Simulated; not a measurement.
# YS3: which structure is lowest

Which of 2 starting structures gives the lowest energy for YS3? Each is relaxed alike.

Program: an electronic-structure code. Level of theory: DFT PBE, scalar-relativistic, plane waves, PAW. These are calculated values, not measurements.

## Step 1: The starting structure

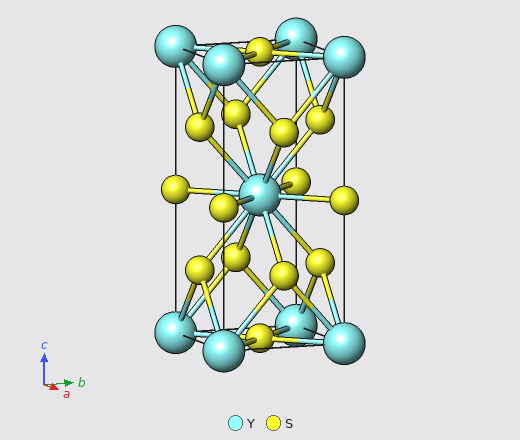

Start, viewed slightly off an axis; yttrium teal, sulfur yellow. Atoms on the faces are drawn again on the opposite ones. The cell drawn here is the conventional one.

As a file:

```xyz
4
Lattice="-2.1615 2.1615 4.8282 2.1615 -2.1615 4.8282 2.1615 2.1615 -4.8282" Properties=species:S:1:pos:R:3 pbc="T T T"
Y     0.0000    0.0000    0.0000
S     0.0000    0.0000    4.8282
S     2.1615    0.0000    2.4141
S     0.0000    2.1615    2.4141
```

This is candidate A: TiAl3 (D0_22) type (I4/mmm, No. 139).

## Step 2: Probe: one point at the start (candidate A)

Contents of input.yaml:

```yaml
crystal:
  lattice:
    - [-2.1614626822, 2.1614626822, 4.8282023551]
    - [2.1614626822, -2.1614626822, 4.8282023551]
    - [2.1614626822, 2.1614626822, -4.8282023551]
  atoms:
    - { symbol: "Y", position: [0.0, 0.0, 0.0] }
    - { symbol: S, position: [0.5, 0.5, 0.0] }
    - { symbol: S, position: [0.25, 0.75, 0.5] }
    - { symbol: S, position: [0.75, 0.25, 0.5] }
basis:
  ecutwfc: 420
kpoints:
  mp_grid: { grid: [6, 6, 6] }
hamiltonian:
  xc: pbe
scf:
  occupations: { method: gaussian, width: 0.1 }
  lower_state_search: "off"
output:
  forces: true
  stress: true
  eigenvalues: true
```

Command:

```console
$ dft run input.yaml --threads 1 --pin off --max-ram 2560MiB --backend cpu --events-out ev --progress --plain --runs-dir out
```

Output, cut to the lines that bear on the results:

```text
[...]
SCF converged after 6 iterations
Free energy (F): -6557.075870 eV
[...]
E sigma→0 (E₀):  -6557.069847 eV
Entropy (-TS):   -0.012045 eV (-3.011 meV/atom)
Fermi energy:    7.203164 eV
[...]
--- Forces (eV/Å), atoms counted from 1 ---
  atom   1  Y     -0.00000000     0.00000000    -0.00000000
  atom   2  S      0.00000000     0.00000000     0.00000000
  atom   3  S      0.00000000     0.00000000     0.00000000
  atom   4  S      0.00000000     0.00000000     0.00000000
[...]
--- Stress (GPa, compression-positive) ---
      -13.898045      -0.000000       0.000000
       -0.000000     -13.898045       0.000000
        0.000000      -0.000000      -5.850351
  P = ⅓ Tr σ = -11.2155 GPa (-112.155 kbar)
--- Band table (eV; the first three rows and the last of 30) ---
  k-point 0: bands = ["-36.1889", "-16.0618", "-16.0490", "-16.0490", "-6.3639", "-3.9643", "-3.4995", "3.0326", "3.7106", "3.7106", "4.8972", "5.2744", "5.2744", "7.5176", "7.9062", "7.9062", "9.2335", "9.3662", "10.4654"]
[...]
```

It took 3.4 s on 1 thread of Arm Neoverse V2, shared host; peak memory 0.36 GiB.

The probe gives pressure -11.2 GPa, largest force 0.00 eV/Å, gap on this mesh none (metal). With stress or forces this large, a rough relaxation on a coarse mesh goes ahead of the careful one.

## Step 3: Rough relaxation on the coarse mesh (candidate A)

Changes to input.yaml since step 2:

```diff
@@ -23 +23,6 @@
   eigenvalues: true
+relax:
+  adjacent_minimum: "off"
+  f_tol: 0.04
+  max_steps: 70
+  cell: { stress_tol: 0.4 }
```

Command:

```console
$ dft run input.yaml --threads 1 --pin off --max-ram 2560MiB --backend cpu --events-out ev --progress --plain --runs-dir out
```

Output:

```text
Warning: RAYON_NUM_THREADS=1 ignored (pool sized by the plan → 1); use --threads N
Engine: dft, aarch64-unknown-linux-gnu
Pseudopotentials: kind: paw
Pseudopotential: Y, paw, valence charge 11, recommended cutoff 420 eV (normal), Y.paw
Pseudopotential: S, paw, valence charge 6, recommended cutoff 420 eV (normal), S.paw
Functional definition: PBE
  parameter kappa = 0.804
  parameter beta = 0.06672455060314922
  exchange = pbe_x(kappa = kappa, mu = beta*pi^2/3)
  correlation = pbe_c(beta = beta)
Crystal: 4 atoms, lattice volume = 90.228 Å³
Basis set: ecut = 420 eV, 1753 PW (Γ), exchange–correlation on 80×80×80 points (8 copies of the dense FFT grid, shifted against one another)
Bands: 19, of which v1, the nominal top of the filled ones, is band 15 counted from 1 (14 counted from 0)
Symmetry: 16 space group operations
Space group: I4/mmm (ITA 139), of the structure as read, at distance tolerance 4.5e-5 Å
k-points: 30 of 216
Non-local potential: Y, projectors of the file, l = 0: 3, l = 1: 2, l = 2: 2, l = 3: 1
Non-local potential: S, projectors of the file, l = 0: 2, l = 1: 2, l = 2: 2
PAW form: soft (Blöchl's): semilocal exchange-correlation on the pseudo side does not see the compensation charge
PAW one-centre angular grid: Y, 590 points (default); XC on 64 Gauss nodes
PAW one-centre angular grid: S, 110 points (default); XC on 64 Gauss nodes
Initial density: superposition of atomic densities (neutral atoms: chi_scale 0, normalization atom), corrected by the library's trained network
Initial wavefunctions: pseudopotential atomic-orbital guess
Functional: x = pbe(κ = 0.804, μ = 0.2195149727645171), c = pbe(β = 0.06672455060314922)
SCF iter   1: F=—  HF=-6557.076243 eV  |F-HF|=—  |Δ(HF+E_count)|=         —  Δρ=2.32e-3  dr2=8.64e-3  ethr=1.77e-3  ⟨swp⟩=6.0  Hψ=2592  notcnv=0
preconditioner: auto → Kerker (q_TF=auto, 2.258 Å⁻¹)  [metal: Δε(μ)=0.062 eV  Ē_g=7.314 eV  σ=0.100 eV  W_gap=0.34  n_scr=14 (ndim 8)  ℏωp=17.9 eV  f_vac=0.000  D(μ)=2.45/eV (n_scr^D=14)]
SCF iter   2: F=—  HF=-6557.075729 eV  |F-HF|=—  |Δ(HF+E_count)|=   5.14e-4  Δρ=1.33e-3  dr2=3.34e-3  ethr=2.98e-5  ⟨swp⟩=2.2  Hψ=1000  notcnv=0
SCF iter   3: F=—  HF=-6557.075918 eV  |F-HF|=—  |Δ(HF+E_count)|=   1.89e-4  Δρ=3.02e-4  dr2=2.18e-4  ethr=1.15e-5  ⟨swp⟩=2.6  Hψ=840  notcnv=0
SCF iter   4: F=—  HF=-6557.075894 eV  |F-HF|=—  |Δ(HF+E_count)|=   2.38e-5  Δρ=9.86e-5  dr2=1.80e-5  ethr=7.52e-7  ⟨swp⟩=2.1  Hψ=929  notcnv=0
SCF iter   5: F=—  HF=-6557.075869 eV  |F-HF|=—  |Δ(HF+E_count)|=   2.48e-5  Δρ=2.41e-5  dr2=7.31e-7  ethr=6.22e-8  ⟨swp⟩=2.6  Hψ=932  notcnv=0
SCF iter   6: F=-6557.075870 eV  HF=-6557.075870 eV  |F-HF|=1.07e-8  |Δ(HF+E_count)|=   2.92e-7  Δρ=5.12e-6  dr2=2.02e-8  ethr=3.45e-10  ⟨swp⟩=5.7  Hψ=2591  notcnv=0
SCF 1 converged in 6 iterations: F = -6557.075870 eV  dr2 = 2.02e-8
relax step   1: F+E_penalty+E_count = -6557.07586962 eV  Δ(F+E_penalty+E_count) = +0.000e0 eV  max|allowed force component| = 1.128e-17 eV/Å  Δτ_max = 0.0000 Å  P = -11.215 GPa  Ω = 90.228 Å³  (6 SCF iters, dr2 threshold 1.00e-7 eV, accepted)
Crystal: 4 atoms, lattice volume = 80.327 Å³
Basis set: ecut = 420 eV, 1603 PW (Γ), exchange–correlation on 80×80×80 points (8 copies of the dense FFT grid, shifted against one another)
Initial density: handed on by an earlier stage of this run
Initial wavefunctions: those handed on with the density
iter 1 solved again at ethr=7.43e-4 eV; its pass at ethr=3.10e-3 eV (dr2=2.15e-1 eV) is discarded
SCF iter   1: F=—  HF=-6557.781345 eV  |F-HF|=—  |Δ(HF+E_count)|=         —  Δρ=8.76e-3  dr2=2.16e-1  ethr=7.43e-4  ⟨swp⟩=1.0  Hψ=3599  notcnv=0
preconditioner: auto → Kerker (q_TF=auto, 2.302 Å⁻¹)  [metal: Δε(μ)=0.018 eV  Ē_g=7.761 eV  σ=0.100 eV  W_gap=0.10  n_scr=14 (ndim 8)  ℏωp=19.0 eV  f_vac=0.000  D(μ)=2.50/eV (n_scr^D=14)]
SCF iter   2: F=—  HF=-6557.743676 eV  |F-HF|=—  |Δ(HF+E_count)|=   3.77e-2  Δρ=4.09e-3  dr2=5.07e-2  ethr=7.43e-4  ⟨swp⟩=1.1  Hψ=574  notcnv=0
SCF iter   3: F=—  HF=-6557.729886 eV  |F-HF|=—  |Δ(HF+E_count)|=   1.38e-2  Δρ=1.72e-3  dr2=8.75e-3  ethr=1.75e-4  ⟨swp⟩=2.4  Hψ=741  notcnv=0
SCF iter   4: F=—  HF=-6557.727401 eV  |F-HF|=—  |Δ(HF+E_count)|=   2.49e-3  Δρ=6.25e-4  dr2=4.85e-4  ethr=3.02e-5  ⟨swp⟩=2.5  Hψ=863  notcnv=0
SCF iter   5: F=—  HF=-6557.727380 eV  |F-HF|=—  |Δ(HF+E_count)|=   2.10e-5  Δρ=1.65e-4  dr2=2.66e-5  ethr=1.67e-6  ⟨swp⟩=2.3  Hψ=1011  notcnv=0
SCF iter   6: F=—  HF=-6557.727381 eV  |F-HF|=—  |Δ(HF+E_count)|=   1.07e-6  Δρ=3.60e-5  dr2=1.30e-6  ethr=9.18e-8  ⟨swp⟩=2.8  Hψ=976  notcnv=0
SCF iter   7: F=-6557.727382 eV  HF=-6557.727382 eV  |F-HF|=7.66e-9  |Δ(HF+E_count)|=   5.89e-7  Δρ=6.21e-6  dr2=2.94e-8  ethr=1.38e-9  ⟨swp⟩=5.7  Hψ=2563  notcnv=0
SCF 2 converged in 7 iterations: F = -6557.727382 eV  dr2 = 2.94e-8
relax step   2: F+E_penalty+E_count = -6557.72738153 eV  Δ(F+E_penalty+E_count) = -6.515e-1 eV  max|allowed force component| = 1.908e-17 eV/Å  Δτ_max = 0.0000 Å  P = -6.012 GPa  Ω = 80.327 Å³  energy of the carried Pulay correction = +1.632e-4 eV  (7 SCF iters, dr2 threshold 4.00e-7 eV, accepted)
Crystal: 4 atoms, lattice volume = 73.400 Å³
Basis set: ecut = 420 eV, 1461 PW (Γ), exchange–correlation on 80×80×80 points (8 copies of the dense FFT grid, shifted against one another)
iter 1 solved again at ethr=1.53e-3 eV; its pass at ethr=3.10e-3 eV (dr2=4.43e-1 eV) is discarded
SCF iter   1: F=—  HF=-6558.100440 eV  |F-HF|=—  |Δ(HF+E_count)|=         —  Δρ=1.38e-2  dr2=4.43e-1  ethr=1.53e-3  ⟨swp⟩=1.0  Hψ=3864  notcnv=0
preconditioner: auto → Kerker (q_TF=auto, 2.337 Å⁻¹)  [metal: Δε(μ)=0.029 eV  Ē_g=8.322 eV  σ=0.100 eV  W_gap=0.16  n_scr=14 (ndim 8)  ℏωp=19.9 eV  f_vac=0.000  D(μ)=3.11/eV (n_scr^D=32)]
SCF iter   2: F=—  HF=-6558.030050 eV  |F-HF|=—  |Δ(HF+E_count)|=   7.04e-2  Δρ=5.13e-3  dr2=7.30e-2  ethr=1.53e-3  ⟨swp⟩=1.2  Hψ=576  notcnv=0
preconditioner: auto → none  [insulator: Δε(μ)=0.143 eV  Ē_g=8.340 eV  σ=0.100 eV  W_gap=0.62  n_scr=14 (ndim 8)  ℏωp=19.9 eV  f_vac=0.000  D(μ)=1.93/eV (n_scr^D=10)  ε∞_Penn≈6.7]
SCF iter   3: F=—  HF=-6558.007423 eV  |F-HF|=—  |Δ(HF+E_count)|=   2.26e-2  Δρ=1.32e-3  dr2=1.82e-3  ethr=2.52e-4  ⟨swp⟩=2.6  Hψ=1065  notcnv=0  defer=3
SCF iter   4: F=—  HF=-6558.007131 eV  |F-HF|=—  |Δ(HF+E_count)|=   2.93e-4  Δρ=3.93e-4  dr2=7.98e-5  ethr=6.28e-6  ⟨swp⟩=2.5  Hψ=1072  notcnv=0  defer=3
SCF iter   5: F=—  HF=-6558.007119 eV  |F-HF|=—  |Δ(HF+E_count)|=   1.13e-5  Δρ=8.42e-5  dr2=3.14e-6  ethr=2.75e-7  ⟨swp⟩=2.4  Hψ=844  notcnv=0  defer=3
SCF iter   6: F=-6558.007121 eV  HF=-6558.007121 eV  |F-HF|=5.80e-9  |Δ(HF+E_count)|=   1.59e-6  Δρ=1.15e-5  dr2=8.27e-8  ethr=1.38e-9  ⟨swp⟩=6.6  Hψ=2709  notcnv=0
SCF 3 converged in 6 iterations: F = -6558.007121 eV  dr2 = 8.27e-8
relax step   3: F+E_penalty+E_count = -6558.00712084 eV  Δ(F+E_penalty+E_count) = -2.797e-1 eV  max|allowed force component| = 1.388e-17 eV/Å  Δτ_max = 0.0000 Å  P = +1.346 GPa  Ω = 73.400 Å³  energy of the carried Pulay correction = +2.894e-4 eV  (6 SCF iters, dr2 threshold 4.00e-7 eV, accepted)
[... 12 lines left out ...]
relax step   4: F+E_penalty+E_count = -6558.09935704 eV  Δ(F+E_penalty+E_count) = -9.224e-2 eV  max|allowed force component| = 1.041e-17 eV/Å  Δτ_max = 0.0000 Å  P = +3.093 GPa  Ω = 73.164 Å³  energy of the carried Pulay correction = +2.945e-4 eV  (7 SCF iters, dr2 threshold 4.00e-7 eV, accepted)
[... 11 lines left out ...]
relax step   5: F+E_penalty+E_count = -6558.18268916 eV  Δ(F+E_penalty+E_count) = -8.333e-2 eV  max|allowed force component| = 3.469e-18 eV/Å  Δτ_max = 0.0000 Å  P = +1.520 GPa  Ω = 75.650 Å³  energy of the carried Pulay correction = +2.485e-4 eV  (6 SCF iters, dr2 threshold 4.00e-7 eV, accepted)
[... 11 lines left out ...]
relax step   6: F+E_penalty+E_count = -6558.21687690 eV  Δ(F+E_penalty+E_count) = -3.419e-2 eV  max|allowed force component| = 4.770e-18 eV/Å  Δτ_max = 0.0000 Å  P = +0.299 GPa  Ω = 78.174 Å³  energy of the carried Pulay correction = +2.033e-4 eV  (6 SCF iters, dr2 threshold 4.00e-7 eV, accepted)
[... 10 lines left out ...]
relax step   7: F+E_penalty+E_count = -6558.22081283 eV  Δ(F+E_penalty+E_count) = -3.936e-3 eV  max|allowed force component| = 2.776e-17 eV/Å  Δτ_max = 0.0000 Å  P = +0.445 GPa  Ω = 79.176 Å³  energy of the carried Pulay correction = +1.858e-4 eV  (5 SCF iters, dr2 threshold 4.00e-7 eV, accepted)
[... 10 lines left out ...]
relax step   8: F+E_penalty+E_count = -6558.22139035 eV  Δ(F+E_penalty+E_count) = -5.775e-4 eV  max|allowed force component| = 2.776e-17 eV/Å  Δτ_max = 0.0000 Å  P = +0.023 GPa  Ω = 79.571 Å³  energy of the carried Pulay correction = +1.789e-4 eV  (5 SCF iters, dr2 threshold 4.00e-7 eV, accepted)
Basis set: ecut = 420 eV, 1567 PW (Γ), exchange–correlation on 90×90×90 points (8 copies of the dense FFT grid, shifted against one another)
Initial wavefunctions: pseudopotential atomic-orbital guess (no wavefunctions were taken with the density)
iter 1 solved again at ethr=3.76e-7 eV; its pass at ethr=3.10e-3 eV (dr2=1.09e-4 eV) is discarded
SCF iter   1: F=—  HF=-6558.223940 eV  |F-HF|=—  |Δ(HF+E_count)|=         —  Δρ=2.09e-4  dr2=3.34e-6  ethr=3.76e-7  ⟨swp⟩=3.2  Hψ=4345  notcnv=0
preconditioner: auto → Kerker (q_TF=auto, 2.306 Å⁻¹)  [metal: Δε(μ)=0.070 eV  Ē_g=8.226 eV  σ=0.100 eV  W_gap=0.38  n_scr=12 (ndim 8)  ℏωp=19.1 eV  f_vac=0.000  D(μ)=1.94/eV (n_scr^D=10)]
SCF iter   2: F=—  HF=-6558.223957 eV  |F-HF|=—  |Δ(HF+E_count)|=   1.66e-5  Δρ=1.12e-4  dr2=9.70e-7  ethr=1.15e-8  ⟨swp⟩=2.2  Hψ=815  notcnv=0
SCF iter   3: F=—  HF=-6558.223927 eV  |F-HF|=—  |Δ(HF+E_count)|=   2.94e-5  Δρ=3.24e-6  dr2=6.75e-9  ethr=3.35e-9  ⟨swp⟩=2.0  Hψ=882  notcnv=0
SCF iter   4: F=-6558.223927 eV  HF=-6558.223927 eV  |F-HF|=3.09e-11  |Δ(HF+E_count)|=   5.93e-9  Δρ=9.60e-7  dr2=1.09e-9  ethr=8.83e-12  ⟨swp⟩=4.5  Hψ=2144  notcnv=0
SCF 9 converged in 4 iterations: F = -6558.223927 eV  dr2 = 1.09e-9
relax step   9: F+E_penalty+E_count = -6558.22392721 eV  Δ(F+E_penalty+E_count) = -2.537e-3 eV  max|allowed force component| = 2.776e-17 eV/Å  Δτ_max = 0.0000 Å  P = +0.077 GPa  Ω = 79.571 Å³  stress off target by 1.88e-1 GPa  SCF on the basis re-selected at this cell (its energy is not comparable with the rows above)  (4 SCF iters)
basis re-selected at this cell: Δ(F+E_penalty+E_count) = -2.537e-3 eV, ΔP = +0.055 GPa vs the last step (what re-selecting the basis moved, of the pressure what is left beyond the Pulay correction that the steps carried, after the strain that the cell walked since its last selection, with what the two solves' SCF thresholds leave and, on support functions, any second-order correction that the steps lacked; it is no measure of the basis error at this ecutwfc). The dense FFT grid was sized anew with the basis: this SCF ran on 45×45×45 points, the steps before it on 40×40×40, so part of this shift can come from that change (see relax.cell in the input reference). This SCF's stress stands 1.88e-1 GPa from its target on what of the cell is left free (relax.cell.stress_tol is 4.00e-1 GPa) and its largest allowed force component is 2.78e-17 eV/Å (relax.f_tol is 4.00e-2 eV/Å): within both
SCF converged after 4 iterations
Free energy (F): -6558.223927 eV
Harris-Foulkes:  -6558.223927 eV  (|F-HF|=3.09e-11)
Internal energy: -6558.214239 eV  (E = F + TS)
E sigma→0 (E₀):  -6558.219083 eV
Entropy (-TS):   -0.009688 eV (-2.422 meV/atom)
Fermi energy:    8.614758 eV
--- Per-component energies (eV) ---
  E_band       = -83.533312
  E_kinetic    = 622.223074
  E_local      = -826.324459  (includes V_loc(G=0)·N_el)
  E_nonlocal   = 136.026384
  E_hartree    = 256.882856
  E_xc         = -464.703798
  E_vxc        = -461.538639  (∫ρ·V_xc dr)
  E_paw        = -4625.787836  (= ΣΔE_a)
  E_vpaw       = -67.685743  (= ΣTr[D̂ρ^β])
  E_aug_tail   = 0.000008  (compensation charges beyond the density's cutoff)
  E_ewald      = -1656.530467
  E_smearing   = -0.009688  (= −TS)
  E_closure    = 0.000000  (closes the sum)
  Σ components = -6558.223927   (vs F -6558.223927, Δ=0.00e0)
--- Forces (eV/Å), atoms counted from 1 ---
  atom   1  Y      0.00000000    -0.00000000     0.00000000
  atom   2  S     -0.00000000    -0.00000000     0.00000000
  atom   3  S     -0.00000000    -0.00000000    -0.00000000
  atom   4  S      0.00000000    -0.00000000     0.00000000
  max |Σ_I F_I| component: 1.21e-17 eV/Å
--- Stress (GPa, compression-positive) ---
        0.021882      -0.000000       0.000000
       -0.000000       0.021882      -0.000000
        0.000000      -0.000000       0.188369
  P = ⅓ Tr σ = 0.0774 GPa (0.774 kbar)
--- Band table (eV; the first three rows and the last of 30) ---
  k-point 0: bands = ["-33.9350", "-13.9761", "-13.8331", "-13.8331", "-5.9946", "-3.6779", "-0.7206", "3.6175", "4.6663", "4.6663", "7.1384", "7.1384", "7.3910", "8.6473", "10.2938", "11.2109", "11.2828", "11.2828", "11.5428"]
  k-point 1: bands = ["-33.9273", "-13.9639", "-13.9161", "-13.8871", "-5.5229", "-3.3258", "-1.6628", "3.7178", "4.2034", "5.3298", "5.9137", "6.4831", "8.3489", "8.5382", "8.6628", "10.7939", "11.5632", "11.6753", "11.6976"]
  k-point 2: bands = ["-33.9125", "-14.0222", "-13.9938", "-13.9406", "-4.3166", "-3.1734", "-2.8597", "2.9615", "4.4298", "4.9465", "5.0543", "5.2999", "8.2069", "8.3226", "10.0011", "10.8540", "11.5975", "12.1942", "12.3627"]
  k-point 29: bands = ["-33.9350", "-13.9835", "-13.8333", "-13.8333", "-5.8072", "-3.9709", "-0.7365", "4.5540", "4.6707", "4.6707", "6.7321", "7.3173", "7.3173", "8.5571", "8.6829", "11.0231", "11.0231", "11.2279", "11.7094"]
--- Relaxed structure (8 steps of the walk, 8 accepted, 1 SCFs on fresh bases) ---
  F+E_penalty+E_count = -6558.22392721 eV   max|allowed force component| = 2.776e-17 eV/Å   (the final SCF, on the basis selected at the relaxed cell)
  cell:  # Å, volume = 79.5710 Å³
    - [-1.8696511782893466, 1.869651178289347, 5.69080192416341]
    - [1.8696511782893466, -1.869651178289347, 5.69080192416341]
    - [1.8696511782893466, 1.869651178289347, -5.69080192416341]
  atoms:
    - { symbol: Y, position: [1.1989314737576146e-35, -6.401805370965825e-35, -8.436078272420579e-35] }
    - { symbol: S, position: [0.49999999999999994, 0.49999999999999994, -3.3170403308687445e-34] }
    - { symbol: S, position: [0.24999999999999997, 0.75, 0.5] }
    - { symbol: S, position: [0.75, 0.24999999999999997, 0.5] }
```

Wall time 33 s (1 thread of Arm Neoverse V2, shared host); peak memory 0.4 GiB.

Step by step:

```
step  E - E(step 1) (eV/cell)  largest force component (eV/Å)  pressure (GPa)  volume (Å³)
   1                   0.0000                          0.0000          -11.22        90.23
   2                  -0.6515                          0.0000           -6.01        80.33
   3                  -0.9313                          0.0000            1.35        73.40
   4                  -1.0235                          0.0000            3.09        73.16
   5                  -1.1068                          0.0000            1.52        75.65
   6                  -1.1410                          0.0000            0.30        78.17
   7                  -1.1449                          0.0000            0.44        79.18
   8                  -1.1455                          0.0000            0.02        79.57
   9                  -1.1481                          0.0000            0.08        79.57
```

Step 1 is the start. Step 9 repeats the geometry before it on a plane-wave basis chosen anew for that cell, so its energy need not be comparable with the rows above.

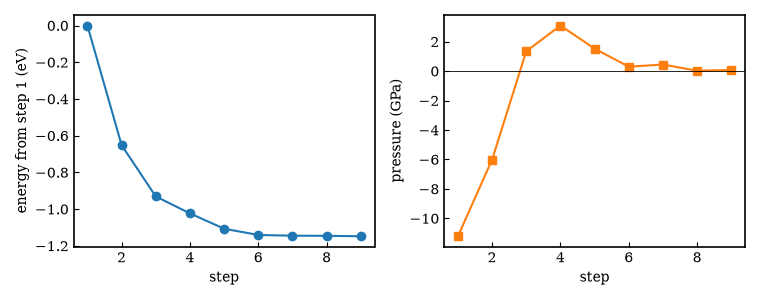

Energy and pressure along the relaxation.

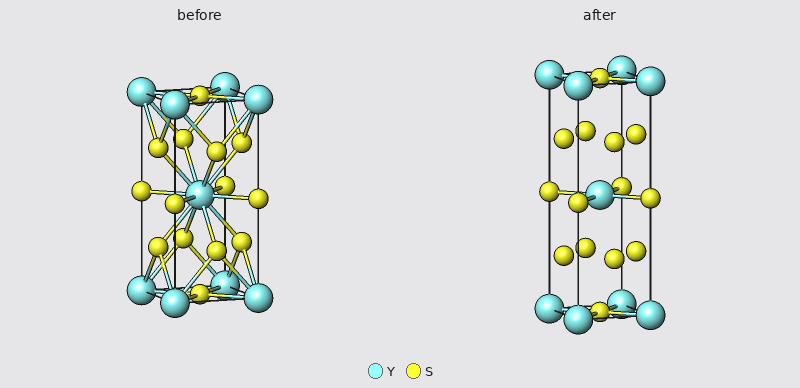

The structure before (left) and after (right) the relaxation, drawn at the same scale.

Lengths and angles in the start's conventional setting:

|  | before | after | change |
| --- | --- | --- | --- |
| a (Å) | 4.323 | 3.739 | -13.5 % |
| b (Å) | 4.323 | 3.739 | -13.5 % |
| c (Å) | 9.656 | 11.382 | +17.9 % |
| volume (Å³/atom) | 22.56 | 19.89 | -11.8 % |
| shortest distance (Å) | 3.057 | 2.644 | -13.5 % |
| space group (0.01 Å) | I4/mmm | I4/mmm | same |

The run keeps the 16 symmetry operations of the start, so it could not have lowered the symmetry.

(Part 1 of 4 ends here.)
